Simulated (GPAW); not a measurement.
# GeS (honeycomb monolayer): G0W0 with GPAW, start to end

Wanted: ground state, empty states, screening and self-energy for GeS (honeycomb monolayer).

Main program and level: GPAW 26.7.0; LDA and many-body steps on it, plane waves.

**1. The structure**

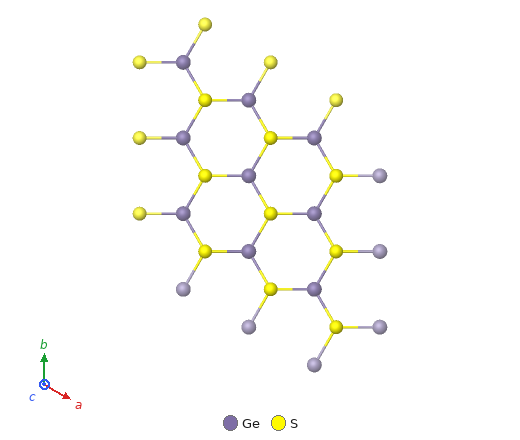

Start, viewed from above; germanium purple, sulfur yellow. 3×3×1 cells are drawn. Some periodic images of atoms are drawn too.

The cell holds 2 atoms: 1 Ge and 1 S. Its edges and angles: a = 3.583 Å, b = 3.583 Å, c = 11.400 Å, α = 90.0°, β = 90.0°, γ = 120.0°. Vacuum lies along c.

The start is a generated structure, not a measured one.

**2. Relaxation**

This step: GPAW 26.7.0; DFT, LDA, plane waves, PAW.

A relaxation at this level of theory: leftover forces would pass straight into the levels.

File run.py:

```python
import json
import numpy as np
from gpaw.mpi import world
from ase import Atoms
from ase.constraints import FixSymmetry
from ase.filters import FrechetCellFilter
from ase.optimize import BFGS
from gpaw import GPAW, PW, FermiDirac

atoms = Atoms(['Ge', 'S'],
    cell=[[3.5831919381, 0.0000000000, 0.0000000000],
      [-1.7915959690, 3.1031352450, 0.0000000000],
      [0.0000000000, 0.0000000000, 11.4000000000]],
    scaled_positions=[[0.3333333333, 0.6666666667, 0.4824561404],
      [0.6666666667, 0.3333333333, 0.5175438596]],
    pbc=(True, True, False))
atoms.set_constraint(FixSymmetry(atoms))
atoms.calc = GPAW(mode=PW(550),
    xc='LDA',
    kpts={'size': (9, 9, 1), 'gamma': True},
    occupations=FermiDirac(0.02),
    convergence={'density': 1e-5},
    txt='relax.txt')
steps = []
opt = BFGS(FrechetCellFilter(atoms, mask=[1, 1, 0, 0, 0, 1]), logfile='bfgs.log')
opt.attach(lambda: steps.append([atoms.get_potential_energy(), atoms.cell[:], atoms.positions.copy(), atoms.get_forces()]))
converged = opt.run(fmax=0.03, steps=50)
res = {'converged': bool(converged), 'steps': steps, 'cell': atoms.cell[:], 'frac': atoms.get_scaled_positions()}

if world.rank == 0:
    with open('result.json', 'w') as f:
        json.dump(res, f, default=lambda x: x.tolist())
```

On the command line:

```
> mpirun -n 4 gpaw python run.py
```

Numbers of over 12 decimals in the logs are rounded to 6 here.

The log of the run:

```text
Step     Time          Energy          fmax
BFGS:    0        -7.403505        5.911835
BFGS:    1        -8.415489        3.660495
BFGS:    2        -9.228887        0.786016
[...]
BFGS:   10       -10.132161        0.057386
BFGS:   11       -10.132271        0.004225
```

Run time: 37 s. Hardware: 4 MPI ranks of Arm Neoverse V1, shared host; peak memory 0.89 GiB; 2.5 min of CPU time.

Step by step:

```tsv
step	energy less that of the first step (eV)	largest force (eV/Å)
1	0.0000	2.8820
2	-1.0148	2.2838
3	-1.8284	0.7860
4	-1.8520	0.6566
5	-1.8994	0.4382
6	-1.9768	0.0316
7	-2.0734	0.6841
8	-2.2775	1.5747
9	-2.6857	1.0432
10	-2.6945	1.0206
11	-2.7317	0.0574
12	-2.7318	0.0042
```

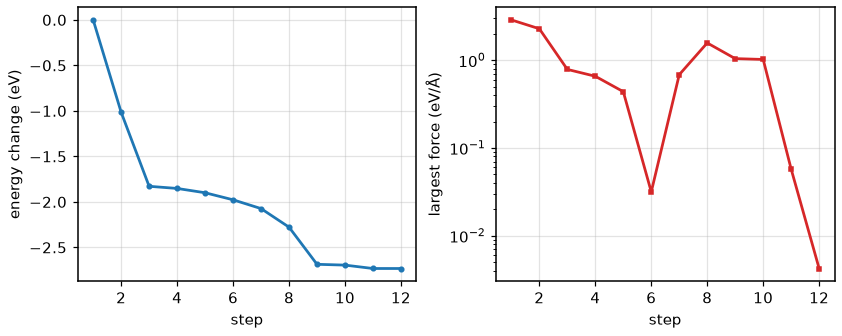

Energy and largest force along the relaxation.

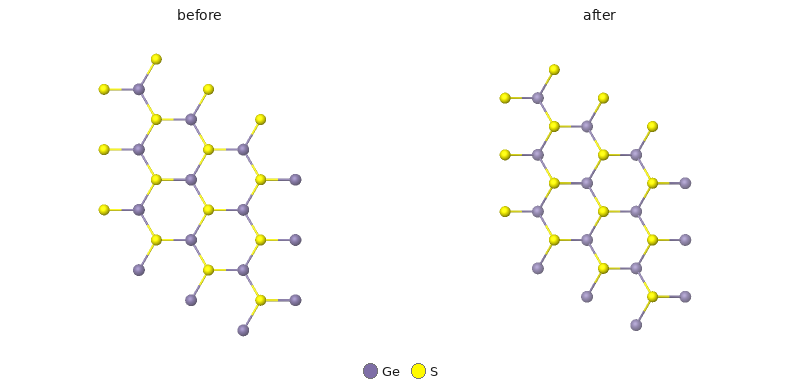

Before and after, at one scale.

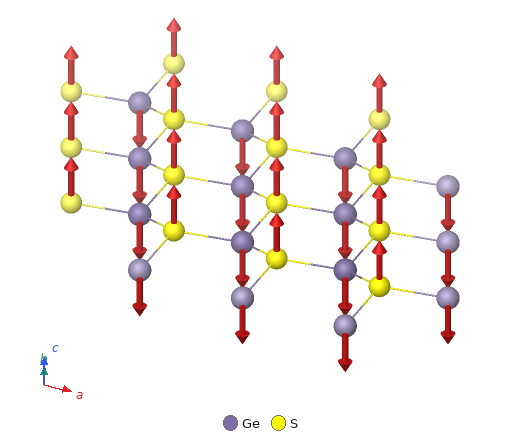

Displacements in the relaxation, exaggerated; the longest in the cell stands for 0.48 Å. 3×3×1 cells are drawn. Some periodic images of atoms are drawn too.

The atoms that moved most (Å):

```tsv
atom	dx	dy	dz	length
Ge1	0.000	0.000	-0.483	0.483
S2	0.000	0.000	0.483	0.483
```

The relaxed structure:

```xyz
2
Lattice="3.3747 0.0000 0.0000 -1.6874 2.9226 0.0000 0.0000 0.0000 11.4000" Properties=species:S:1:pos:R:3
Ge    0.0000    1.9484    5.0173
S     1.6874    0.9742    6.3827
```

**3. Ground state**

The ground-state density comes first.

File run.py:

```python
import json
import numpy as np
from gpaw.mpi import world
from ase import Atoms
from gpaw import GPAW, PW, FermiDirac

atoms = Atoms(['Ge', 'S'],
    cell=[[3.3747160369, 0.0000000000, 0.0000000000],
      [-1.6873580184, 2.9225898185, 0.0000000000],
      [0.0000000000, 0.0000000000, 11.4000000000]],
    scaled_positions=[[0.3333333333, 0.6666666667, 0.4401183835],
      [0.6666666667, 0.3333333333, 0.5598826790]],
    pbc=(True, True, False))
calc = GPAW(mode=PW(450),
    xc='LDA',
    kpts={'size': (12, 12, 1), 'gamma': True},
    occupations=FermiDirac(0.001),
    nbands=-7,
    convergence={'density': 1e-6, 'bands': -3},
    maxiter=100,
    txt='gs.txt')
atoms.calc = calc
res = {'energy': atoms.get_potential_energy()}
kpts = calc.get_ibz_k_points()
res['kpts'] = kpts
res['eigenvalues'] = [calc.get_eigenvalues(kpt=k) for k in range(len(kpts))]
res['n_electrons'] = calc.get_number_of_electrons()
calc.write('gs.gpw')

if world.rank == 0:
    with open('result.json', 'w') as f:
        json.dump(res, f, default=lambda x: x.tolist())
```

On the command line:

```
> mpirun -n 4 gpaw python run.py
```

The log of the run:

```text
__  _  _
 | _ |_)|_||  |
 |__||  | ||/\| - 26.7.0

Input parameters:
  mode=PW(ecut=450.000000),
  convergence={'density': 1e-06, 'bands': -3},
  kpts=MonkhorstPack(size=(12, 12, 1), gamma=True),
  maxiter=100,
  nbands=-7,
  occupations=Occupations(name='fermi-dirac', width=0.001, fixmagmom=False),
  xc=XC(name='LDA')
  [... matrices ...]
Diagonalizing LCAO Hamiltonian
Converting LCAO to pw mode

           S

        Ge

Atoms  # Å, Bohr magnetons
|   | symbol |         x |        y |        z |    initial magnetic moments |
| 0 |     Ge | -0.000000 | 1.948393 | 5.017350 | ( 0.0000,  0.0000,  0.0000) |
| 1 |      S |  1.687358 | 0.974197 | 6.382663 | ( 0.0000,  0.0000,  0.0000) |

Unit cell  # Å
| periodic |         x |        y |         z |   lengths |     angles |
|      yes |  3.374716 | 0.000000 |  0.000000 |  3.374716 |  90.000000 |
|      yes | -1.687358 | 2.922590 |  0.000000 |  3.374716 |  90.000000 |
|       no |  0.000000 | 0.000000 | 11.400000 | 11.400000 | 120.000000 |

Number of symmetries: 6
Symmetry operations  # r_c * U_cc + t_c -> r_c
|   | kind |            matrix            |
| 0 |  σ   |  1, 1, 0,  0,-1, 0,  0, 0, 1 |
| 1 |  E   |  1, 0, 0,  0, 1, 0,  0, 0, 1 |
| 2 |  C3  |  0, 1, 0, -1,-1, 0,  0, 0, 1 |
| 3 |  σ   |  0,-1, 0, -1, 0, 0,  0, 0, 1 |
| 4 |  σ   | -1, 0, 0,  1, 1, 0,  0, 0, 1 |
| 5 |  C3  | -1,-1, 0,  1, 0, 0,  0, 0, 1 |

BZ-sampling:
  Number of BZ points: 144
  Number of IBZ points: 19

  Monkhorst-Pack size: [12, 12, 1]
  Monkhorst-Pack shift: [0.041667, 0.041667, 0.0]

K-points  # in reciprocal-cell coordinates
|     |                                coordinates |     weight |
|   0 | ( -0.00000000,  -0.00000000,   0.00000000) | 0.00694444 |
|   1 | (  0.08333333,  -0.00000000,   0.00000000) | 0.04166667 |
|   2 | (  0.16666667,  -0.08333333,   0.00000000) | 0.04166667 |
|   3 | (  0.16666667,  -0.00000000,   0.00000000) | 0.04166667 |
|   4 | (  0.25000000,  -0.08333333,   0.00000000) | 0.08333333 |
|   5 | (  0.25000000,  -0.00000000,   0.00000000) | 0.04166667 |
|   6 | (  0.33333333,  -0.16666667,   0.00000000) | 0.04166667 |
|   7 | (  0.33333333,  -0.08333333,   0.00000000) | 0.08333333 |
|   8 | (  0.33333333,  -0.00000000,   0.00000000) | 0.04166667 |
|   9 | (  0.33333333,   0.33333333,   0.00000000) | 0.01388889 |
| ... |                                            |            |
|  18 | (  0.50000000,   0.50000000,   0.00000000) | 0.02083333 |

Plane wave coefficients: 2451
Cutoff: 450.000000 eV

Spin-components: 1 (collinear spins)
Bands:           12
Projectors:      10
Spin-degeneracy: 2
Datatype:        complex128

  Storage: CPU
  Wave functions: 8_788_032 bytes (2_197_008 per core)
  Projectors: 15_379_056 bytes (3_844_764 per core)
  [... matrices ...]
Parallelization:
  kpt:    4
  domain: 1
  band:   1

Density:
  Valence electrons: 10.0
  Components: 1
  Grid points: [18 18 56]
  Charge: 0.0  # |e|

Potential:
  Grid points: [18 18 56]

species:
  Ge:
    name:    Germanium
    Z:       32.0
    valence: 4
    core:    28
    charge:  0.0  # [|e|]
    compensation charges:
      type: gauss
      rc: 0.32  # [Å]
      lmax: 2
    cutoffs:
      filter: 1.77  # [Å]
      core: 3.42  # [Å]
    projectors
    | kind |    occ | energy [eV] | rcut [Å] |
    |   4s |  2.000 |     -11.940 |    1.005 |
    |   4p |  2.000 |      -4.047 |    1.005 |
    |    s |        |      15.272 |    1.005 |
    |    p |        |      23.164 |    1.005 |
    |    d |        |       0.000 |    1.005 |

    Using partial waves for Ge as LCAO basis

  S:
    name:    Sulfur
    Z:       16.0
    valence: 6
    core:    10
    charge:  0.0  # [|e|]
    compensation charges:
      type: gauss
      rc: 0.24  # [Å]
      lmax: 2
    cutoffs:
      filter: 1.77  # [Å]
      core: 1.66  # [Å]
    projectors
    | kind |    occ | energy [eV] | rcut [Å] |
    |   3s |  2.000 |     -17.278 |    0.974 |
    |   3p |  4.000 |      -7.106 |    0.979 |
    |    s |        |       9.933 |    0.974 |
    |    p |        |      20.105 |    0.979 |
    |    d |        |       0.000 |    0.900 |

    Using partial waves for S as LCAO basis

Reference energy: -67842.401658  # eV

eigensolver:
  PPCG
  Converge bands: -3
  niter=2

density mixing:
  MSR1-Mixer
  Pratt-step length: 0.05
  Maximum mixing coefficient: 0.75
  Old densities: 10
  SVD Regularization: 0.005
  Good broyden scale: 1.0
  Trust region scale: 1.0
  Backstep threshold: 4.0
  History deletion threshold: 6.0
  Fourier metric: weight=20.0, sigma=0.015

occupation numbers:
  Fermi-Dirac:
    width: 0.0010  # eV

poisson solver:
  ecut: 3600.000000  # eV

xc functional:
  name: None

Initialization done in: 0.768 s

convergence criteria:
- Maximum integral of absolute [dens]ity change: 1e-06 electrons / valence electron
- Maximum [total energy] change in last 3 cyles: 0.0005 eV / valence electron
- Maximum integral of absolute [eigenst]ate change: 4e-08 eV^2 / valence electron
maximum number of iterations: 100

SCF iterations
|iter     |     time |      energy | eigst |  dens |
|iter:   1|  |  -10.294225 | +1.41 |       |
|iter:   2|  |  -10.267210 | -0.04 | -1.00 |
|iter:   3|  |  -10.156890 | -0.93 | -1.05 |
|iter:   4|  |  -10.128164 | -1.86 | -1.42 |
|iter:   5|  |  -10.127068 | -3.05 | -1.92 |
|iter:   6|  |  -10.126412c| -3.56 | -2.26 |
|iter:   7|  |  -10.126403c| -4.93 | -3.04 |
|iter:   8|  |  -10.126403c| -6.08 | -3.58 |
|iter:   9|  |  -10.126403c| -7.03 | -4.27 |
|iter:  10|  |  -10.126403c| -7.49c| -4.91 |
|iter:  11|  |  -10.126403c| -7.90c| -5.50 |
|iter:  12|  |  -10.126403c| -8.28c| -6.25c|

Converged in 12 steps
SCF loop duration: 3.008 s (0.251 s/step)
Energy contributions relative to reference atoms: (reference = -67842.401658)
  [... matrices ...]
Energy contributions:
  Kinetic:          16.269244
  Coulomb:         -16.007778
  Zero:              0.046251
  External:          0.000000
  Xc:              -10.434121
  Entropy:          -0.000000
  Spinorbit:         0.000000
  ----------------------------
  Free energy:     -10.126403
  Extrapolated:    -10.126403

dipole moment: (-0.431917, 0.249490, -0.040876)  # |e|*Ang

Fermi level: -0.947
Eigenvalues  # (at kpt = [-0.000, -0.000, 0.000])
| band index |      eig [eV] | occ [0-2] |
|          0 |       -16.315 |     2.000 |
|          1 |        -8.802 |     2.000 |
|          2 |        -2.851 |     2.000 |
|          3 |        -2.549 |     2.000 |
|          4 |        -2.549 |     2.000 |
|          5 |         1.096 |     0.000 |
|          6 |         3.166 |     0.000 |
|          7 |         3.166 |     0.000 |
|          8 |         3.597 |     0.000 |
|          9 |         3.883 |     0.000 |
|         10 |         6.698 |     0.000 |
|         11 |         8.342 |     0.000 |

Gap: 2.477 eV
Transition (v -> c):
  (s=0, k=6, n=4, [0.33, -0.17, 0.00]) -> (s=0, k=12, n=5, [0.42, -0.00, 0.00])
Direct/indirect transitions are different
Direct gap: 2.664 eV
Transition at: (s=0, k=8, n=4, [0.33, -0.00, 0.00])
vacuum-level: 4.057  # V
# Writing to gs.gpw (mode='')
  [... matrices ...]
```

It took 5.6 s on 4 MPI ranks; peak memory 0.63 GiB; 22 s of CPU time.

This step gave:

* total energy: -10.13 eV
* gap: 2.477 eV
* k of the valence top: 0.3333, -0.1667, 0
* k of the conduction bottom: 0.4167, 0, 0
* least direct gap: 2.664 eV

The gap is indirect, with the least direct gap 0.19 eV higher.

**4. Empty states on the mesh, 12×12×1 mesh, 192 bands**

The sums over transitions need many empty states on a uniform mesh; this step solves for them.

File run.py:

```python
import json
import numpy as np
from gpaw.mpi import world
from gpaw import GPAW

calc = GPAW('gs.gpw').fixed_density(kpts={'size': (12, 12, 1), 'gamma': True},
    parallel={'domain': 1, 'band': 1},
    txt='nscf.txt')
calc.diagonalize_full_hamiltonian(nbands=192)
calc.write('full.gpw', mode='all')
res = {}
kpts = calc.get_ibz_k_points()
res['kpts'] = kpts
res['eigenvalues'] = [calc.get_eigenvalues(kpt=k) for k in range(len(kpts))]
res['n_electrons'] = calc.get_number_of_electrons()

if world.rank == 0:
    with open('result.json', 'w') as f:
        json.dump(res, f, default=lambda x: x.tolist())
```

On the command line:

```
> mpirun -n 4 gpaw python run.py
```

The log of the run:

```text
Diagonalizing LCAO Hamiltonian
Converting LCAO to pw mode
convergence criteria:
- Maximum integral of absolute [eigenst]ate change: 4e-08 eV^2 / valence electron
maximum number of iterations: 100

SCF iterations
|iter     |     time |      energy | eigst |  dens |
|iter:   1|  |             | +1.39 |       |
|iter:   2|  |             | -0.01 |       |
|iter:   3|  |             | -1.10 |       |
[...]
|iter:   9|  |             | -5.85 |       |
|iter:  10|  |             | -6.64 |       |
|iter:  11|  |             | -7.48c|       |
SCF steps: 11
  __  _  _
 | _ |_)|_||  |
 |__||  | ||/\| - 26.7.0

Input parameters:
  mode=PW(ecut=450.000000),
  convergence={'density': 1e-06, 'bands': -3},
  gpts=array([18, 18, 56]),
  kpts=MonkhorstPack(size=(12, 12, 1), gamma=True),
  maxiter=100,
  nbands=12,
  occupations=Occupations(name='fermi-dirac', width=0.001, fixmagmom=False),
  parallel={'domain': 1, 'band': 1},
  xc=XC(name='LDA')
Matrix size: 2430x2430
# Writing to full.gpw (mode='all')
  [... matrices ...]

timing:  # [seconds]
  Total: 70.591  # ━━━━━━━━━━━━━━━━━━━━━━━━━━━━━━━━━━━━━━━━━━━━━━━━━━━━━━━━━━
```

Elapsed: 75 s, on 4 MPI ranks; peak memory 2.5 GiB.

This step gave:

| Quantity | Value |
| --- | --- |
| gap | 2.477 eV |
| k of the valence top | 0.3333, -0.1667, 0 |
| k of the conduction bottom | 0.4167, 0, 0 |
| least direct gap | 2.664 eV |
| k points computed | 19 |
| lowest point of the top converged band, above the valence top | 78.0746 eV |

On this mesh the gap is 2.477 eV.

(Continued in part 2 of 2.)

[Paths, hosts, dates, memory and timing lines, banners, echoed tables and standing remarks are left out of the program output.]

[Logs are printed without paths, hosts, clocks, repeated set-up lines and the standing remarks that a program may print on its own settings, such as how far it seeks lower states.]

[Runs of the session that timed out or met a known fault of the program may be left out.]

[Hosts, paths, dates, database ids (printed as entryN), source tags and the programs' standing remarks are cut or masked in the printed files.]
